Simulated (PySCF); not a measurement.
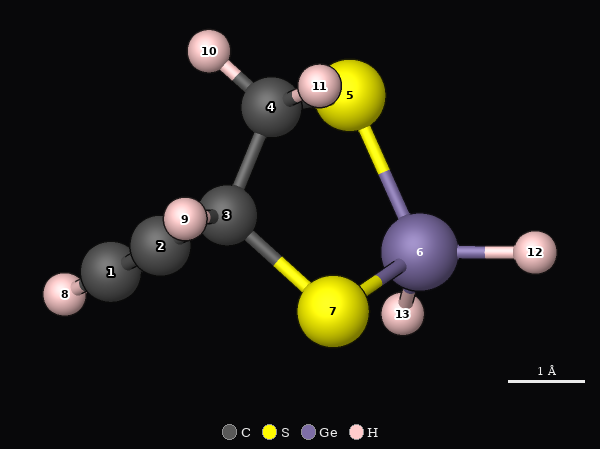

*The structure as given in the input (ball-and-stick view, seen at a tilt; atoms are numbered from 1 in the order of the input). Sticks mark near contacts.*

Bond lengths as drawn: C–C 1.23 to 1.57 Å, C–H 1.08 to 1.13 Å, C–S 1.89 to 1.91 Å, Ge–H 1.56 to 1.57 Å and Ge–S 2.28 to 2.29 Å.

## NMR shielding calculation of C4H6GeS2

The run: NMR shielding calculation of C4H6GeS2. Method and program: GIAO PBE0/pcseg-1 NMR shielding, non-relativistic, gas phase (PySCF 2.14.0).

Some settings of this run were made unusual or wrong on purpose. The geometry comes from this level: GFN2-xTB, altered. Figures and captions count atoms from 1; the log counts them from 0 in places.

**Input**
```
{"job": {"kind": "nmr", "xc": "PBE0", "basis": "pcseg-1", "pop": false, "scf": {"max_cycle": 80}}, "charge": 0, "multiplicity": 1}
C      2.317146    -1.210775     0.044037
C      1.558203    -0.309557    -0.321433
C      0.560053     0.710150    -0.729249
C     -0.049464     1.467710     0.498507
S     -0.940583     0.315448     1.704664
Ge    -1.823950    -1.037474     0.085619
S     -0.826409    -0.122560    -1.751434
H      3.017624    -1.974197     0.350737
H      1.022010     1.454421    -1.438383
H      0.767907     1.950549     1.098394
H     -0.776748     2.251110     0.155045
H     -3.380395    -0.957381    -0.051484
H     -1.449915    -2.536944     0.336720
```

The first line tells a small driver script what to run in PySCF; the rest is the geometry in Å.

Launch command:
```bash
OMP_NUM_THREADS=1 python <driver script> task.json out
```

**The program's output**
```
final grid: 113600 points
cycle   1  E = -3028.2983833463  dE = -8.980e-02  |g| = 4.064e-01  |ddm| = 4.136e+00
cycle   2  E = -3028.2734687566  dE =  2.491e-02  |g| = 5.061e-01  |ddm| = 1.369e+00
cycle   3  E = -3028.3445606273  dE = -7.109e-02  |g| = 1.278e-01  |ddm| = 7.765e-01
cycle   4  E = -3028.3479241129  dE = -3.363e-03  |g| = 6.053e-02  |ddm| = 1.628e-01
cycle   5  E = -3028.3488577077  dE = -9.336e-04  |g| = 1.291e-02  |ddm| = 6.444e-02
cycle   6  E = -3028.3489000591  dE = -4.235e-05  |g| = 3.378e-03  |ddm| = 1.794e-02
cycle   7  E = -3028.3489035060  dE = -3.447e-06  |g| = 1.002e-03  |ddm| = 6.322e-03
cycle   8  E = -3028.3489038146  dE = -3.085e-07  |g| = 2.083e-04  |ddm| = 1.748e-03
cycle   9  E = -3028.3489038282  dE = -1.358e-08  |g| = 3.691e-05  |ddm| = 3.969e-04
cycle  10  E = -3028.3489038286  dE = -4.266e-10  |g| = 1.197e-05  |ddm| = 8.001e-05
converged SCF energy = -3028.3489038286

GIAO shielding tensors (ppm)
atom      isotropic    diamagn.    paramagn.     s11        s22        s33       span
  0 C      111.123     264.559    -153.437     46.435     64.099    222.834    176.400
  1 C      109.688     260.500    -150.812      4.678     23.695    300.691    296.012
  2 C      133.014     246.205    -113.190    101.516    147.056    150.471     48.954
  3 C      135.181     248.971    -113.790     97.317    143.933    164.292     66.975
  4 S      571.895    1055.709    -483.814    394.563    535.732    785.389    390.826
  5 Ge    1367.087    2756.890   -1389.802   1223.006   1335.466   1542.790    319.784
  6 S      438.144    1055.816    -617.671    200.055    341.140    773.237    573.183
  7 H       28.534      32.712      -4.178     23.551     24.086     37.964     14.413
  8 H       26.674      27.289      -0.614     22.564     23.447     34.012     11.448
  9 H       27.564      28.113      -0.549     21.667     25.627     35.398     13.731
 10 H       27.923      28.791      -0.868     22.249     25.623     35.896     13.647
 11 H       25.255      26.842      -1.588     18.857     19.357     37.550     18.693
 12 H       25.146      27.533      -2.386     18.942     19.376     37.120     18.178
```

**Outcome**

| quantity | value |
| --- | --- |
| outcome | converged |
| total energy | −3028.348904 hartree |
| HOMO | −7.04 eV |
| LUMO | −0.97 eV |
| dipole moment | 0.57 D |
| isotropic shielding, C | 109.7 to 135.2 ppm |
| isotropic shielding, S | 438.1 to 571.9 ppm |
| isotropic shielding, Ge | 1367.1 ppm |
| isotropic shielding, H | 25.1 to 28.5 ppm |
| hardware | 1 CPU thread, shared host |
| wall time | 31 s |
| peak memory | 0.89 GiB |

**What went wrong**

Some settings of this run were drawn to be unusual or wrong. It converged; results that depend on the unusual settings are not reference values. Spin–orbit coupling is left out, which matters for the heavy atoms.

Hardware: one thread of Arm Neoverse N1. The machine was shared with other jobs.
